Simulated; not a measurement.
# Calculations on HfSiNH$_{8}$O$_{3}$Cl

### Relaxation

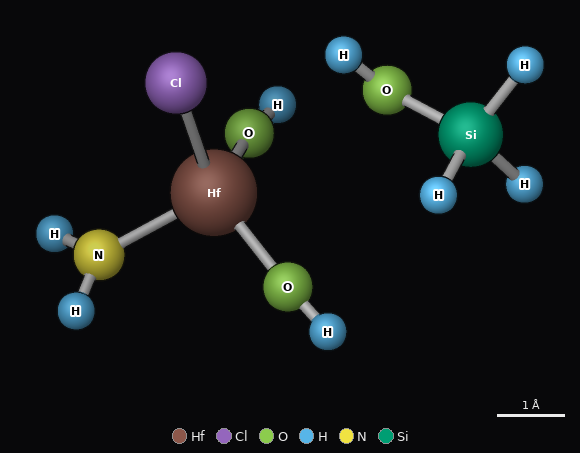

Starting structure of HfSiNH₈O₃Cl. Style: ball-and-stick. Shown at a tilt.

The run was meant to prepare an end point of a later path (reaction) calculation, from a guessed geometry; whether the relaxed structure still is that end point isn't judged here.

Method: RHF/def2-SVP.

The input:
```yaml
crystal:
  periodic: [false, false, false]
  atoms:
    - { symbol: Hf, position_ang: [-0.282284, -0.368491, -0.039019] }
    - { symbol: Cl, position_ang: [-0.64566, -0.611478, 2.425563] }
    - { symbol: O, position_ang: [1.570039, -0.614345, -0.522711] }
    - { symbol: H, position_ang: [2.461188, -0.646193, -0.81539] }
    - { symbol: O, position_ang: [-1.204946, 1.181938, -0.712702] }
    - { symbol: H, position_ang: [-1.501881, 2.025904, -0.999498] }
    - { symbol: "N", position_ang: [-1.228599, -1.937363, -0.924938] }
    - { symbol: H, position_ang: [-2.198644, -1.967919, -1.192278] }
    - { symbol: H, position_ang: [-0.809552, -2.825767, -1.140772] }
    - { symbol: O, position_ang: [1.290609, 1.895492, 1.706645] }
    - { symbol: Si, position_ang: [2.934116, 2.095583, 1.834571] }
    - { symbol: H, position_ang: [3.616122, 0.801721, 2.069629] }
    - { symbol: H, position_ang: [3.391483, 2.678368, 0.558097] }
    - { symbol: H, position_ang: [3.266281, 3.008069, 2.953142] }
    - { symbol: H, position_ang: [0.801527, 1.512781, 2.45266] }
basis:
  gaussian: { orbitals: def2-SVP }
hamiltonian:
  xc: hf
relax:
  f_tol: 0.03
  max_steps: 50
output:
  orbitals: {}
```

Command:
```bash
dft run input.yaml --threads 4 --pin off --max-ram 5120MiB --backend cpu --events-out ev --progress --plain --runs-dir out
```

What does the optimiser find from here?

Answer. The energy falls by 7.41 kcal/mol in 14 accepted moves (16 points after the start). The largest force component goes from 0.93 to 0.017 eV/Å. The line search rejected the trial steps at points 3, 11 of the run, counted from 0. The atom that moves furthest after the best rigid fit is H8 (0.74 Å). By element the largest moves are H 0.74 Å, O 0.52 Å, Si 0.46 Å, N 0.45 Å, Hf 0.44 Å, Cl 0.33 Å. Among the contacts that change: Hf1–O10 3.263 → 2.405 Å, Hf1–H15 3.305 → 2.914 Å, Hf1–O3 1.930 → 1.990 Å, O10–Si11 1.661 → 1.702 Å. New bonds form, among them: Hf1–O10 (3.26 → 2.40 Å). Bond angles that change, for instance: Hf1–O3–H4 173.6° → 135.3°, Cl2–Hf1–O3 111.9° → 119.1°, O10–Si11–H14 110.8° → 104.3°. Among other motions, groups turn about O10–Si11 by about 35°, Hf1–N7 by about 25°.

Final geometry:

```xyz
15

Hf   -0.1199   -0.1385    0.2971
Cl   -0.8886   -0.7952    2.5483
O     1.8073   -0.3321   -0.1611
H     2.2942   -0.7805   -0.8318
O    -1.0706    1.3462   -0.4918
H    -1.4335    2.1155   -0.8872
N    -0.8815   -1.6661   -0.8420
H    -1.6476   -1.5706   -1.4861
H    -0.6387   -2.6407   -0.7886
O     1.0912    1.4116    1.6801
Si    2.7383    1.8110    1.5268
H     3.6057    0.6823    1.8894
H     2.9808    2.3161    0.1707
H     2.9430    2.9024    2.5081
H     0.6797    1.5668    2.5211
```

After the run, drawn alike:

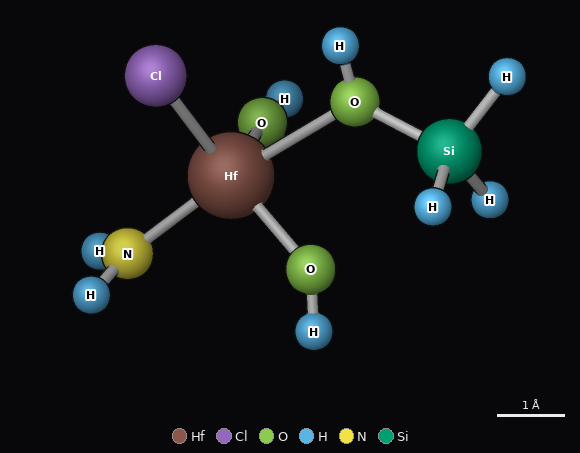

Limits of the set-up: the start holds two separate molecules, 2.6 Å apart at their closest, whose relative position is a soft coordinate and is computed without a dispersion correction; Hartree-Fock leaves out electron correlation.

### Relaxation

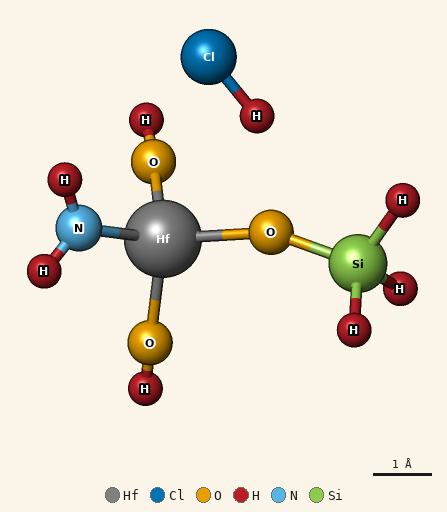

Starting structure of HfSiNH8O3Cl. The picture is a ball-and-stick view, seen from a free direction.

The run was meant to prepare an end point of a later path (reaction) calculation, from a guessed geometry; whether the relaxed structure still is that end point isn't judged here.

Method: RHF/def2-SVP.

Input file:
```yaml
crystal:
  periodic: [false, false, false]
  atoms:
    - { symbol: Hf, position_ang: [0.33195, 0.169905, -0.461302] }
    - { symbol: Cl, position_ang: [-1.496112, 0.657706, 2.7448] }
    - { symbol: O, position_ang: [1.558785, -0.187857, -1.910047] }
    - { symbol: H, position_ang: [2.083339, -0.209319, -2.687573] }
    - { symbol: O, position_ang: [-1.031197, 1.447558, -0.975665] }
    - { symbol: H, position_ang: [-1.764291, 2.007166, -1.146144] }
    - { symbol: "N", position_ang: [-0.445732, -1.666205, 0.029699] }
    - { symbol: H, position_ang: [-1.187191, -1.851034, 0.683575] }
    - { symbol: H, position_ang: [-0.139982, -2.54137, -0.358115] }
    - { symbol: O, position_ang: [1.422525, 0.932206, 1.092534] }
    - { symbol: Si, position_ang: [2.766871, 1.497778, 1.834207] }
    - { symbol: H, position_ang: [3.788301, 0.432596, 1.979642] }
    - { symbol: H, position_ang: [3.367898, 2.614197, 1.064081] }
    - { symbol: H, position_ang: [2.417365, 1.998168, 3.187524] }
    - { symbol: H, position_ang: [-0.212729, 0.926805, 2.575783] }
basis:
  gaussian: { orbitals: def2-SVP }
hamiltonian:
  xc: hf
relax:
  f_tol: 0.03
  max_steps: 50
```

Run as
```bash
dft run input.yaml --threads 4 --pin off --max-ram 5120MiB --backend cpu --events-out ev --progress --plain --runs-dir out
```

Q: Predict the outcome.

A: Cl2 moves most after the best rigid fit: 0.27 Å. By element the largest moves are Cl 0.27 Å, H 0.13 Å, O 0.08 Å, Hf 0.07 Å, Si 0.05 Å, N 0.03 Å. Some distances before and after: Hf1–H15 3.177 → 3.264 Å, Cl2–H15 1.322 → 1.277 Å, Hf1–O10 2.046 → 2.002 Å. Bond angles that change, for instance: Hf1–O3–H4 168.8° → 171.4°, Hf1–O5–H6 172.5° → 174.8°, Hf1–O10–Si11 155.7° → 157.9°. After 8 accepted moves (10 points after the start) the energy has fallen by 0.056 eV. Largest force component: 1.3 eV/Å at the start, 0.013 eV/Å at the end. The line search rejected the trial steps at points 2, 8 of the run, counted from 0.

History of the run:

```tsv
step	E − E(0), eV	largest force component, eV/Å	note
0	0.0000	1.2932	
1	-0.0259	1.1187	
2	-0.0073	1.4795	rejected
3	-0.0426	0.5673	
4	-0.0511	0.2733	
5	-0.0513	0.2410	
6	-0.0516	0.2330	
7	-0.0557	0.0321	
8	-0.0546	0.1446	rejected
9	-0.0559	0.0305	
10	-0.0563	0.0128
```

Final geometry:

```xyz
15

Hf    0.3700    0.1652   -0.5228
Cl   -1.4024    0.6772    2.9942
O     1.5941   -0.2022   -1.9759
H     2.1331   -0.2665   -2.7412
O    -1.0085    1.4449   -0.9917
H    -1.7291    2.0186   -1.1693
N    -0.4433   -1.6440    0.0153
H    -1.1973   -1.7747    0.6676
H    -0.1508   -2.5480   -0.3125
O     1.4157    0.9179    1.0094
Si    2.7179    1.4948    1.8226
H     3.7588    0.4493    1.9629
H     3.3093    2.6547    1.1141
H     2.3019    1.9311    3.1780
H    -0.2097    0.9101    2.6022
```

After the run, drawn alike:

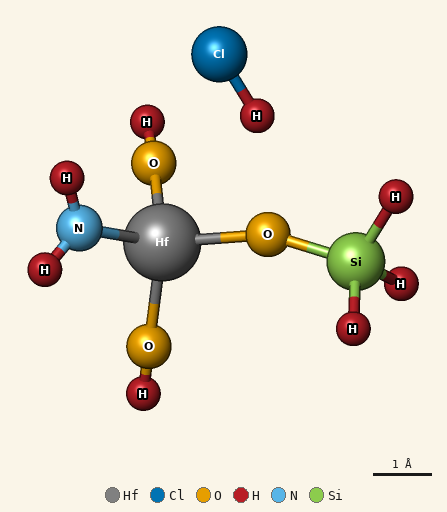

Limits of the set-up: the start holds two separate molecules, 2.2 Å apart at their closest, whose relative position is a soft coordinate and is computed without a dispersion correction; Hartree-Fock leaves out electron correlation.

### Path

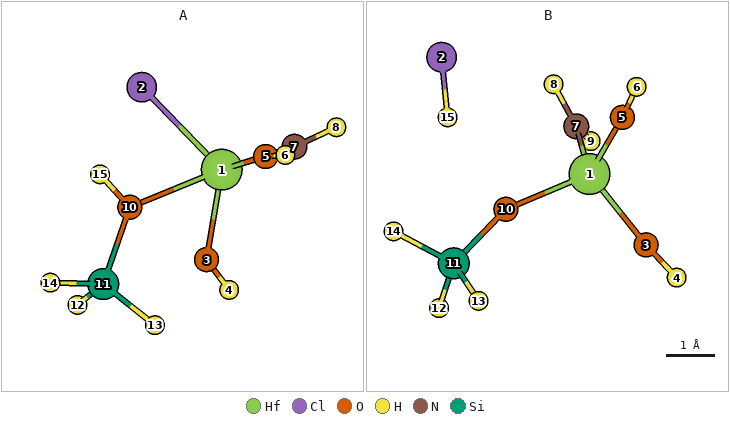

The two relaxed end points of a path for HfSiNH$_{8}$O$_{3}$Cl. The picture is a ball-and-stick view, seen from a free direction.

Level of theory: RHF/def2-SVP.

Set-up: 5 movable images; climbing image; force threshold 0.05 eV/Å; iteration limit 60.

Start:
```xyz
15

Hf   -0.1192   -0.1398    0.2976
Cl   -0.8812   -0.8048    2.5486
O     1.8074   -0.3278   -0.1657
H     2.2938   -0.7731   -0.8388
O    -1.0750    1.3450   -0.4849
H    -1.4404    2.1146   -0.8772
N    -0.8800   -1.6659   -0.8443
H    -1.6478   -1.5701   -1.4864
H    -0.6349   -2.6400   -0.7943
O     1.0917    1.4089    1.6822
Si    2.7375    1.8125    1.5264
H     3.6083    0.6847    1.8836
H     2.9758    2.3220    0.1712
H     2.9421    2.9015    2.5104
H     0.6817    1.5607    2.5247
```

End:
```xyz
15

Hf    0.3887    0.1548   -0.5272
Cl   -1.4505    0.7372    2.9442
O     1.6385   -0.2471   -1.9490
H     2.1926   -0.3285   -2.7018
O    -0.9649    1.4430   -1.0429
H    -1.6749    2.0222   -1.2437
N    -0.4564   -1.6372    0.0192
H    -1.2252   -1.7501    0.6574
H    -0.1675   -2.5491   -0.2895
O     1.4109    0.9176    1.0158
Si    2.7025    1.4915    1.8480
H     3.7281    0.4365    2.0248
H     3.3219    2.6344    1.1357
H     2.2634    1.9519    3.1880
H    -0.2473    0.9510    2.5741
```

### Predict the minimum-energy path and its barrier.

The highest point, image 4, lies 1.01 eV above the start and 0.36 eV above the end; the end is at +0.65 eV relative to the start. Breaking: Hf1–Cl2 (2.47 → 2.97 at the top → 3.97 Å), O10–H15 (0.95 → 1.31 at the top → 2.28 Å). Forming: Cl2–H15 (2.84 → 1.46 at the top → 1.28 Å). The band is converged. At the top, the vibrational analysis gives one imaginary mode (1083i cm⁻¹), as a transition state must have.

Energies of the converged images:

```json
{"image": "0", "path (Å)": "0.00", "E (eV)": "0.000"}
{"image": "1", "path (Å)": "1.44", "E (eV)": "0.017"}
{"image": "2", "path (Å)": "2.89", "E (eV)": "0.024"}
{"image": "3", "path (Å)": "4.33", "E (eV)": "0.078"}
{"image": "4", "path (Å)": "5.77", "E (eV)": "1.010"}
{"image": "5", "path (Å)": "6.56", "E (eV)": "0.696"}
{"image": "6", "path (Å)": "7.34", "E (eV)": "0.647"}
```

The geometry at the top of the path:

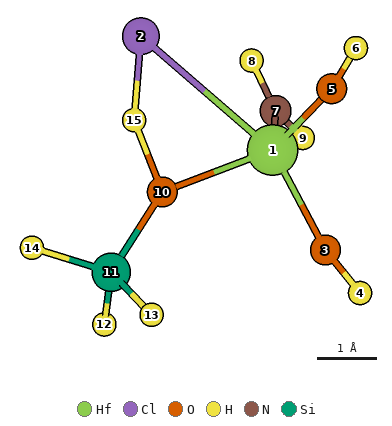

Limits of the set-up: Hartree-Fock leaves out electron correlation.

Cost: 4.6 min on 4 threads of Arm Neoverse V2 (shared host), peak memory 0.53 GiB.
